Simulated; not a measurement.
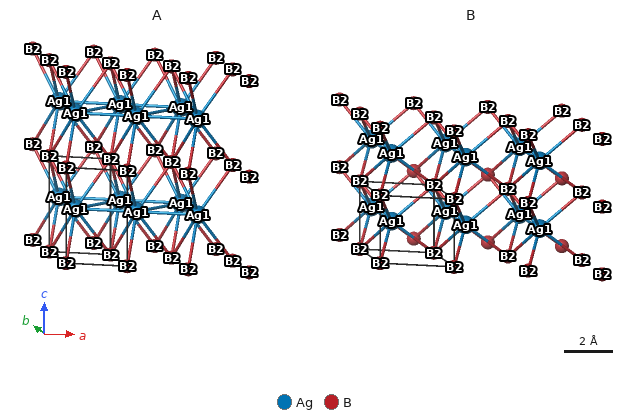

Two geometries of crystalline AgB (a generated structure, set up in P-6m2) (coarse preliminary run), drawn at one scale. One is the start of a relaxation, the other its converged end. The picture is a ball-and-stick view of the cell of the calculation, repeated 3 × 2 × 2 with one cell outlined, seen slightly off an axis.

All numbers below come from DFT PBE, scalar-relativistic, plane waves, PAW. Settings: plane-wave cutoff 420 eV; k-point mesh 6 × 6 × 4; occupations gaussian; smearing width 0.1 eV; no spin polarisation; cell and atoms relaxed; force threshold 0.04 eV/Å; at most 70 steps.

> Which one is relaxed?

Structure B is the relaxed one. The energy falls by 0.419 eV per cell of the calculation in 12 accepted moves (14 points after the start). All forces vanish by symmetry, so only the cell relaxes. Pressure: 5.49 GPa at the start and 0.01 GPa at the end. At 2 points the geometry stayed and the basis and grid were re-selected for the new cell (energy shift of 10.1 meV per cell of the calculation at most each time). The atoms keep their places relative to the cell (all moves are under 0.005 Å). Cell: a = b 2.644 → 3.206 Å (+21.2 %), c 4.080 → 2.888 Å (−29.2 %). Volume +4.0 %. Among the contacts that change: Ag1–Ag1 4.080 → 2.888 Å, Ag1–Ag1 (another image) 2.644 → 3.206 Å, Ag1–B2 2.548 → 2.348 Å. Among the angles between lasting bonds that change: Ag1–B2–Ag1 106.4° → 75.9°, B2–Ag1–B2 106.4° → 75.9°, B2–Ag1–B2 62.5° → 86.1°. The space group stays P-6m2 (No. 187). Cost: 27 s on 1 thread of Arm Neoverse N1 (shared host), peak memory 0.28 GiB.

Limits of the set-up: the k-point mesh may be coarse for a cell with partly filled bands.
